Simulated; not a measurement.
## Nudged elastic band of CH$_{5}$BF$_{2}$Si (part 2 of 2)

Continued. System: CH$_{5}$BF$_{2}$Si. Method: UKS revPBE-D4/def2-SVP. It belongs to a series of runs on one base structure; here: band between the two ends.

Geometry of the input (Å):
```
C  -1.2755  -0.7874  0.4152
B  0.0250  -0.0130  0.7872
Si 1.3090  0.6110  -0.6542
F  1.0744  -0.2668  -2.0283
F  0.9015  2.1669  -1.0169
H  -1.9925  0.0619  0.2459
H  -1.2482  -1.3478  -0.5400
H  -1.7247  -1.3950  1.2265
H  0.2273  0.3330  1.9403
H  2.7870  0.5859  -0.3728
```

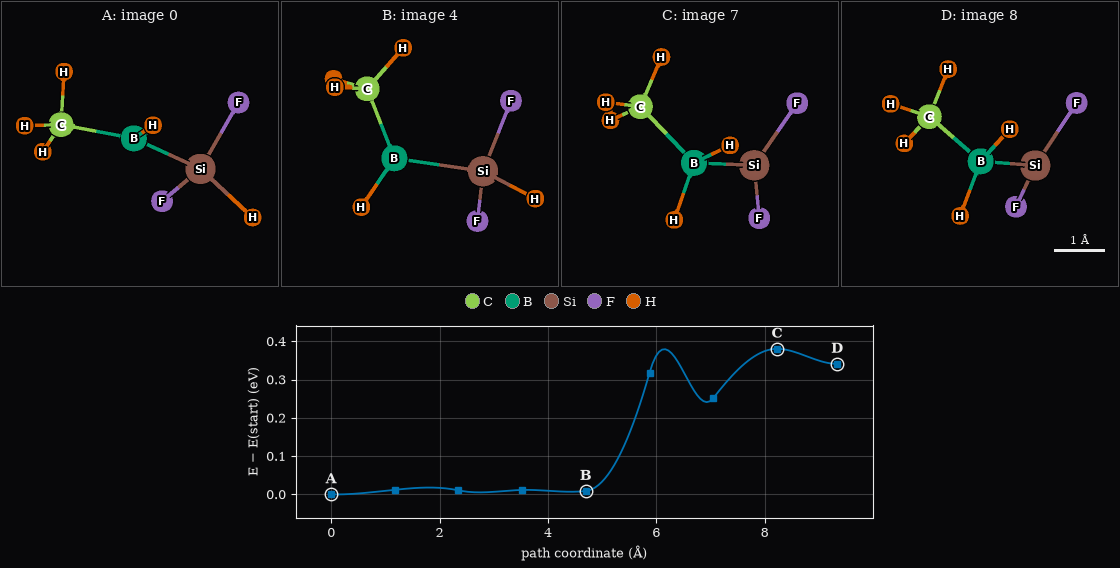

**Figure 1.** Images of the last band (counted from 0; ball-and-stick, seen at a tilt) above the energy along the path; the line is a cubic interpolation that uses the forces. The highest image is number 7, 0.380 eV above the start and 0.039 eV above the end (the climbing image); the end lies 0.341 eV above the start. The path is 9.34 Å long. The band converged in 40 iterations.

```
Total energy: -15096.65247321 eV, -554.7917455120 hartree
Atom 0 at    -1.114529    -0.385115     0.504376 Å, force    -0.004022    -0.001374    -0.002660 eV/Å
Atom 1 at     0.494665    -0.098679     0.740538 Å, force     0.003517     0.001630     0.003357 eV/Å
Atom 2 at     1.037443     0.512443    -1.056911 Å, force     0.001871    -0.000993    -0.002757 eV/Å
Atom 3 at     1.809471    -0.289216    -2.252759 Å, force    -0.000204     0.000983    -0.000470 eV/Å
Atom 4 at     0.442256     1.821425    -1.831746 Å, force    -0.000569    -0.000301     0.000772 eV/Å
Atom 5 at    -1.710297     0.505061     0.216953 Å, force     0.000307     0.000596     0.000241 eV/Å
Atom 6 at    -1.351261    -1.207185    -0.201799 Å, force     0.000623     0.000373     0.000221 eV/Å
Atom 7 at    -1.483404    -0.707596     1.503010 Å, force     0.000103    -0.000022     0.001528 eV/Å
Atom 8 at     1.214736    -1.075848     0.927741 Å, force    -0.000794    -0.000335     0.000304 eV/Å
Atom 9 at     0.744020     0.873610     1.453496 Å, force    -0.000832    -0.000557    -0.000534 eV/Å
Dipole moment:     0.005553     0.062917    -0.176248 e Å
this run last wrote the band of iteration 40 to [file]
```

**The last band as extended XYZ (Å, eV, eV/Å)**
```
10
Properties=species:S:1:pos:R:3:forces:R:3 image=0 energy=-15097.03282
C    -1.2755   -0.7874    0.4152    0.0046  -0.0023  -0.0028
B     0.0250   -0.0130    0.7872   -0.0060  -0.0035   0.0020
Si    1.3090    0.6110   -0.6542    0.0020   0.0113  -0.0063
F     1.0744   -0.2668   -2.0283    0.0015   0.0091   0.0092
F     0.9015    2.1669   -1.0169    0.0065  -0.0193   0.0012
H    -1.9925    0.0619    0.2459    0.0075  -0.0024   0.0041
H    -1.2482   -1.3478   -0.5400    0.0006   0.0041   0.0069
H    -1.7247   -1.3950    1.2265   -0.0008   0.0036  -0.0036
H     0.2273    0.3330    1.9403   -0.0032  -0.0008  -0.0076
H     2.7870    0.5859   -0.3728   -0.0129   0.0001  -0.0032
10
Properties=species:S:1:pos:R:3:forces:R:3 image=1 energy=-15097.02087
C    -1.3133   -0.6615    0.4075    0.0008  -0.0050   0.0002
B     0.1151   -0.1796    0.8101   -0.0013   0.0027   0.0006
Si    1.3009    0.6054   -0.6390    0.0014  -0.0040  -0.0008
F     1.4334   -0.5092   -1.8455   -0.0050   0.0019  -0.0009
F     0.4939    1.8955   -1.2732    0.0016   0.0042   0.0021
H    -1.8835    0.3047    0.3672   -0.0001  -0.0009   0.0024
H    -1.3959   -1.0774   -0.6174    0.0012   0.0011  -0.0031
H    -1.8356   -1.3085    1.1393    0.0021  -0.0045  -0.0025
H     0.4746   -0.1925    1.9762   -0.0033   0.0096   0.0037
H     2.6935    1.0720   -0.3223    0.0026  -0.0052  -0.0017
10
Properties=species:S:1:pos:R:3:forces:R:3 image=2 energy=-15097.02232
C    -1.3701   -0.5158    0.4871   -0.0147  -0.0033  -0.0069
B     0.1576   -0.3333    0.7473    0.0065   0.0055  -0.0065
Si    1.2647    0.6882   -0.6119   -0.0023  -0.0062  -0.0165
F     1.7595   -0.4313   -1.7175    0.0027   0.0098   0.0083
F     0.3032    1.7508   -1.4246    0.0008   0.0066   0.0090
H    -1.8675    0.4068    0.1187    0.0074  -0.0081  -0.0084
H    -1.4058   -1.2016   -0.4003    0.0004  -0.0103   0.0313
H    -1.9602   -0.9866    1.2972    0.0005   0.0178  -0.0070
H     0.7205   -0.8829    1.6798   -0.0007  -0.0135  -0.0069
H     2.4811    1.4546   -0.1729   -0.0007   0.0016   0.0034
10
Properties=species:S:1:pos:R:3:forces:R:3 image=3 energy=-15097.02129
C    -1.3795   -0.5684    0.4712    0.0136   0.0358   0.0163
B     0.1803   -0.4867    0.5279   -0.0254  -0.0040   0.0163
Si    1.2652    0.7991   -0.6060   -0.0089   0.0000  -0.0099
F     1.8721   -0.0448   -1.8835   -0.0001  -0.0208   0.0043
F     0.2817    1.9565   -1.2416    0.0030   0.0051   0.0100
H    -1.8908    0.1899   -0.1522    0.0052  -0.0142   0.0041
H    -1.6347   -1.5859    0.0869   -0.0042  -0.0013  -0.0154
H    -1.8112   -0.5622    1.4990    0.0143  -0.0095  -0.0201
H     0.7830   -1.2616    1.2536    0.0062  -0.0057  -0.0025
H     2.4170    1.5129    0.0475   -0.0038   0.0146  -0.0033
10
Properties=species:S:1:pos:R:3:forces:R:3 image=4 energy=-15097.02406
C    -1.3661   -0.5093    0.5877   -0.0026  -0.0009  -0.0027
B     0.1859   -0.5677    0.4580    0.0005  -0.0066  -0.0096
Si    1.2327    0.7737   -0.6425   -0.0018   0.0048   0.0113
F     2.3021    0.0228   -1.6415   -0.0044  -0.0063  -0.0012
F     0.2202    1.6324   -1.6163   -0.0046  -0.0012   0.0053
H    -1.8543    0.4391    0.2908   -0.0003   0.0001   0.0009
H    -1.6821   -1.2709   -0.1758    0.0037   0.0026  -0.0024
H    -1.7716   -0.8864    1.5487   -0.0040  -0.0056  -0.0014
H     0.8084   -1.4570    1.0151   -0.0020   0.0014   0.0088
H     2.0080    1.7722    0.1787    0.0155   0.0117  -0.0090
10
Properties=species:S:1:pos:R:3:forces:R:3 image=5 energy=-15096.71528
C    -1.3213   -0.4788    0.6402   -0.0258  -0.0322   0.0098
B     0.1794   -0.6427    0.2466   -0.0801  -0.1626  -0.1092
Si    1.1326    0.6494   -0.8594    0.0674   0.1036   0.1646
F     2.5485    0.2762   -1.5945   -0.0013   0.0306   0.1175
F     0.4008    1.7100   -1.8703   -0.0857  -0.0372   0.0150
H    -1.8302    0.4256    0.2534   -0.0128  -0.0213   0.0013
H    -1.7843   -1.3513    0.1124   -0.0767  -0.0248   0.0123
H    -1.5411   -0.6170    1.7173   -0.0142  -0.0341   0.0086
H     0.9525   -1.3666    0.8524   -0.0858  -0.0996   0.0198
H     1.3462    1.3441    0.5049    0.3152   0.2777  -0.2397
10
Properties=species:S:1:pos:R:3:forces:R:3 image=6 energy=-15096.78144
C    -1.2363   -0.4250    0.6463   -0.0179  -0.0070   0.0256
B     0.3626   -0.2756    0.5188   -0.0346  -0.0514  -0.0516
Si    0.9949    0.4319   -1.1883    0.0061   0.0026   0.0022
F     2.4274    0.1878   -1.9307    0.0851   0.0674   0.0619
F     0.4689    1.8294   -1.8517   -0.0056  -0.0056  -0.0060
H    -1.7997    0.4758    0.3287   -0.0137  -0.0043   0.0167
H    -1.6040   -1.2849    0.0506   -0.0509  -0.0147   0.0442
H    -1.5025   -0.6246    1.7051    0.0001   0.0137   0.0337
H     1.1328   -1.1907    0.7826   -0.0221  -0.0306  -0.0203
H     0.8389    0.8247    0.9417    0.0536   0.0299  -0.1063
10
Properties=species:S:1:pos:R:3:forces:R:3 image=7 energy=-15096.65243
C    -1.1145   -0.3851    0.5044   -0.0040  -0.0014  -0.0027
B     0.4947   -0.0987    0.7405    0.0035   0.0016   0.0034
Si    1.0374    0.5124   -1.0569    0.0019  -0.0010  -0.0028
F     1.8095   -0.2892   -2.2528   -0.0002   0.0010  -0.0005
F     0.4423    1.8214   -1.8317   -0.0006  -0.0003   0.0008
H    -1.7103    0.5051    0.2170    0.0003   0.0006   0.0002
H    -1.3513   -1.2072   -0.2018    0.0006   0.0004   0.0002
H    -1.4834   -0.7076    1.5030    0.0001   0.0000   0.0015
H     1.2147   -1.0758    0.9277   -0.0008  -0.0003   0.0003
H     0.7440    0.8736    1.4535   -0.0008  -0.0006  -0.0005
10
Properties=species:S:1:pos:R:3:forces:R:3 image=8 energy=-15096.69174
C    -0.9359   -0.3494    0.3256   -0.0097   0.0007  -0.0044
B     0.6289   -0.0525    0.8879   -0.0028   0.0011   0.0007
Si    0.9783    0.4851   -0.9585    0.0031  -0.0013  -0.0099
F     1.0155   -0.5427   -2.2302   -0.0002   0.0025   0.0061
F     0.4099    1.8647   -1.6280   -0.0003  -0.0021   0.0011
H    -1.5131    0.5196   -0.0548   -0.0015  -0.0030   0.0016
H    -1.0568   -1.1966   -0.3805    0.0024   0.0049   0.0023
H    -1.4332   -0.6542    1.2732    0.0029   0.0000  -0.0018
H     1.2639   -1.0568    1.1640    0.0049  -0.0045   0.0015
H     0.7257    0.9316    1.6042    0.0014   0.0015   0.0028
```

**Key numbers**

```tsv
quantity	value
outcome	converged
highest image above the start	0.380 eV
highest image above the end	0.039 eV
wall time	12 min (CPU time 22 min)
peak memory	0.24 GiB
```

**Notes**

Whether the highest image is a saddle point, and of what order, was not checked.

Hardware: 2 threads of Intel Xeon Platinum 8259CL (Skylake/Cascade Lake). The host was shared with other jobs. The program was a development build.
